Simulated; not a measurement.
**One shape, several levels: triplet AlHCl2**

Wanted: a comparison of 3 runs (UB2PLYP/STO-3G, UCAM-B3LYP/STO-3G, UCCSDT/STO-3G) of triplet AlHCl2. 

Program for the calculation: unnamed code.

59 further runs of the same task are left out: 4 that didn't finish, 55 set aside as unsound or not needed.

**1. The structure to begin with**

The species is AlHCl2 (4 atoms), meant as a triplet with charge 0. As SMILES of the parent species, `[H][Al]([Cl])[Cl]`. Geometry: a GFN2-xTB relaxation, a rough one for these elements and not checked as a minimum. That shape belongs to the parent species and isn't relaxed for this state.

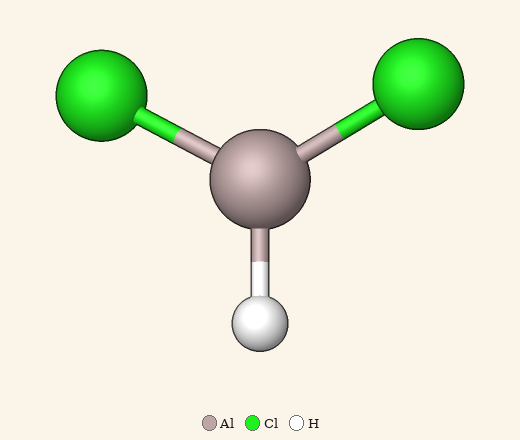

The structure, seen from a chosen angle (aluminium light grey, chlorine green, hydrogen white).

**2. A single-point energy at UB2PLYP/STO-3G (run 1)**

Input file run.yaml:

```yaml
crystal:
  periodic: [false, false, false]
  atoms:
    - {symbol: Al, position_ang: [-0.047750, -0.080660, -0.000420]}
    - {symbol: Cl, position_ang: [1.971850, -0.182600, 0.014280]}
    - {symbol: Cl, position_ang: [-1.095680, 1.649890, -0.015830]}
    - {symbol: H, position_ang: [-0.828410, -1.386630, 0.001980]}
basis:
  gaussian:
    orbitals: STO-3G
accuracy: high
magnetization:
  spin_polarized: true
  initial_magnetization: 2
correlation:
  frozen_orbitals: {Al: 5, Cl: 5, H: 0}
hamiltonian:
  xc: {name: B2PLYP}
```

The run is started by

```sh
dft run run.yaml --threads 1 --pin off --max-ram 2610MiB --events-out events.jsonl --progress --plain --runs-dir runs
```

The log of the run:

```text
Warning: RAYON_NUM_THREADS=1 ignored (pool sized by the plan → 1); use --threads N
Functional definition: B2PLYP
  name "B2PLYP"
  parameter a = 0.53
  parameter c = 0.27
  exchange = (1 - a)*b88_x + a*exact_x
  correlation = (1 - c)*lyp_c + c*(mp2_os + mp2_ss)
504 factors; integrals over basis functions are off by at most 2.2e-8 eV
mean field evaluation 1: about -31286.6447 eV, gradient 1.3e1 eV
mean field evaluation 2: about -31286.6771 eV, gradient 1.3e1 eV
mean field evaluation 4: about -31288.5892 eV, gradient 5.5e-1 eV
mean field evaluation 8: about -31288.6014 eV, gradient 1.1e-1 eV
mean field evaluation 16: about -31288.6689 eV, gradient 9.4e-1 eV
mean field evaluation 32: about -31289.1775 eV, gradient 5.3e-1 eV
mean field evaluation 64: about -31288.8852 eV, gradient 3.8e0 eV
mean field -31289.18322322 eV, -1149.8562748831 hartree, gradient 1.6e-8 eV, S^2 2.007742; 8 other end points of the search recorded, 0 dependent functions left out
15 core orbitals not correlated: weight in the atoms' cores, before any rotation towards them, 0.999 or more for the frozen orbitals, at most 0.000 for the correlated occupied ones
reference -31289.18324153 eV, -1149.8562755560 hartree; 10, 8 occupied and 3, 5 virtual orbitals, 504 factors
second order -1.27716521 eV of doubles, -0.00000000 eV of singles
Total energy: -31289.52807613 eV, -1149.8689479941 hartree
```

Run time: 6.3 s. Hardware: 1 thread of Arm Neoverse V1, shared host; peak memory 0.16 GiB.

**3. A single-point energy at UCAM-B3LYP/STO-3G (run 2)**

Input file in.yaml:

```yaml
crystal:
  periodic: [false, false, false]
  atoms:
    - {symbol: Al, position_ang: [-0.047750, -0.080660, -0.000420]}
    - {symbol: Cl, position_ang: [1.971850, -0.182600, 0.014280]}
    - {symbol: Cl, position_ang: [-1.095680, 1.649890, -0.015830]}
    - {symbol: H, position_ang: [-0.828410, -1.386630, 0.001980]}
basis:
  gaussian: {orbitals: STO-3G}
magnetization: {spin_polarized: true, initial_magnetization: 2}
hamiltonian: {xc: {name: CAM-B3LYP}}
accuracy: high
```

The run is started by

```sh
dft run in.yaml --threads 1 --pin off --max-ram 2610MiB --events-out events.jsonl --progress --plain --runs-dir runs
```

The log of the run:

```text
Warning: RAYON_NUM_THREADS=1 ignored (pool sized by the plan → 1); use --threads N
Functional definition: CAM-B3LYP
  name "CAM-B3LYP"
  parameter alpha = 0.19
  parameter beta = 0.46
  parameter omega = 0.33/bohr
  parameter ac = 0.81
  exchange = (1 - alpha - beta)*b88_x + beta*b88_x_sr(omega) + alpha*exact_x + beta*exact_x_lr(omega)
  correlation = (1 - ac)*vwn5_c + ac*lyp_c
504 factors; integrals over basis functions are off by at most 2.2e-8 eV
183 factors; integrals over basis functions are off by at most 1.4e-9 eV
mean field evaluation 1: about -31298.0906 eV, gradient 1.4e1 eV
mean field evaluation 2: about -31299.3002 eV, gradient 1.0e1 eV
mean field evaluation 4: about -31300.3390 eV, gradient 4.7e-1 eV
mean field evaluation 8: about -31300.3633 eV, gradient 1.9e-2 eV
mean field evaluation 16: about -31300.3635 eV, gradient 4.3e-3 eV
mean field evaluation 32: about -31300.3636 eV, gradient 1.8e-5 eV
mean field evaluation 64: about -31299.8831 eV, gradient 3.3e0 eV
mean field -31300.92869754 eV, -1150.2879131032 hartree, gradient 7.0e-8 eV, S^2 2.004918; 12 other end points of the search recorded, 0 dependent functions left out
reference -31300.92871136 eV, -1150.2879136110 hartree; 25, 23 occupied and 3, 5 virtual orbitals, 504 factors
Total energy: -31300.92871136 eV, -1150.2879136110 hartree
```

Wall time 11 s (1 thread of Arm Neoverse V1, shared host); peak memory 0.17 GiB.

**4. The energy at UCCSDT/STO-3G (run 3)**

Input file job.yaml:

```yaml
crystal:
  periodic: [false, false, false]
  atoms:
    - symbol: Al
      position_ang: [-0.047750, -0.080660, -0.000420]
    - symbol: Cl
      position_ang: [1.971850, -0.182600, 0.014280]
    - symbol: Cl
      position_ang: [-1.095680, 1.649890, -0.015830]
    - symbol: H
      position_ang: [-0.828410, -1.386630, 0.001980]
basis:
  gaussian:
    orbitals: STO-3G
magnetization:
  spin_polarized: true
  initial_magnetization: 2
correlation:
  method: ccsdt
  frozen_orbitals: {Al: 5, Cl: 5, H: 0}
accuracy: high
scf:
  omitted_lower_state_checks: [cluster_reference, increment]
```

The run is started by

```sh
dft run job.yaml --threads 1 --pin off --max-ram 2610MiB --events-out events.jsonl --progress --plain --runs-dir runs
```

The log of the run:

```text
Warning: RAYON_NUM_THREADS=1 ignored (pool sized by the plan → 1); use --threads N
[... 15 lines left out ...]
15 core orbitals not correlated: weight in the atoms' cores, before any rotation towards them, 0.999 or more for the frozen orbitals, at most 0.000 for the correlated occupied ones
[... 48 lines left out ...]
Total energy: -31256.25570758 eV, -1148.6462110023 hartree
Checks for a lower state left out: cluster_reference, increment
```

Run time: 1.9 s. Hardware: 1 thread of Arm Neoverse V1, shared host; peak memory 0.096 GiB.

**5. Overview of the runs**

```tsv
run	level	frozen core orbitals	energy (Eh)	⟨S²⟩	wall time
1	UB2PLYP/STO-3G	15	-1149.868948	2.008	6.3 s
2	UCAM-B3LYP/STO-3G	–	-1150.287914	2.005	11 s
3	UCCSDT/STO-3G	15	-1148.646211	2.008	1.9 s
```

**6. Outcome**

| quantity | value |
| --- | --- |
| run 3: total energy | -1148.64621 Eh |
| run 3: correlation energy (15 core orbitals frozen) | -45.2 mEh |
| run 3: ⟨S²⟩ of the reference determinant | 2.008 |
| run 3: T1 diagnostic | 0.048 |

In words: Totals of different functionals can't be ranked against each other. In runs 1, 2, 3 the basis is minimal, so the values are rough. All runs together took 20 s, the longest 11 s.
